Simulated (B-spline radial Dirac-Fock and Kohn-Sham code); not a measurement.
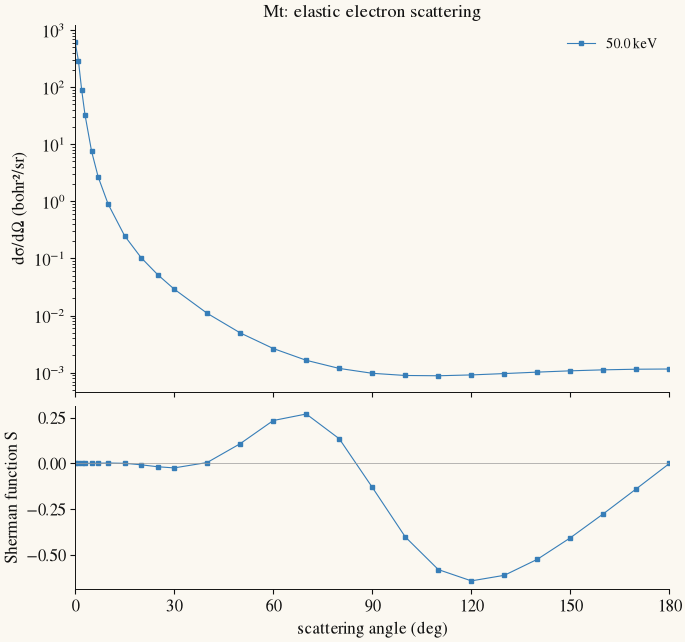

Differential cross section for elastic electron scattering and the Sherman function against angle at 50.0 keV, computed at the marked angles. Species: neutral meitnerium. The calculation used Dirac partial waves in the static Dirac–Fock field with Furness–McCarthy exchange, no polarisation or absorption (a B-spline radial atomic code).

### Where are the minima at 50.0 keV?

Near 110° (8.8 × 10⁻⁴ bohr²/sr), to the spacing of the grid.

### By what factor does the cross section at 50.0 keV drop from 0° to 180°?

From 618 to 0.0012 bohr²/sr, a factor of 530000.

### How polarised can the scattered electrons become at 50.0 keV?

The Sherman function reaches −0.64 near 120° on this grid. Near a deep minimum it can peak far higher between the marked angles.

### What does this calculation give for the integrated and first transport cross sections at 50.0 keV, and for the share scattered backwards?

1.66 and 0.0245 bohr²; 0.37 % goes into the backward hemisphere.
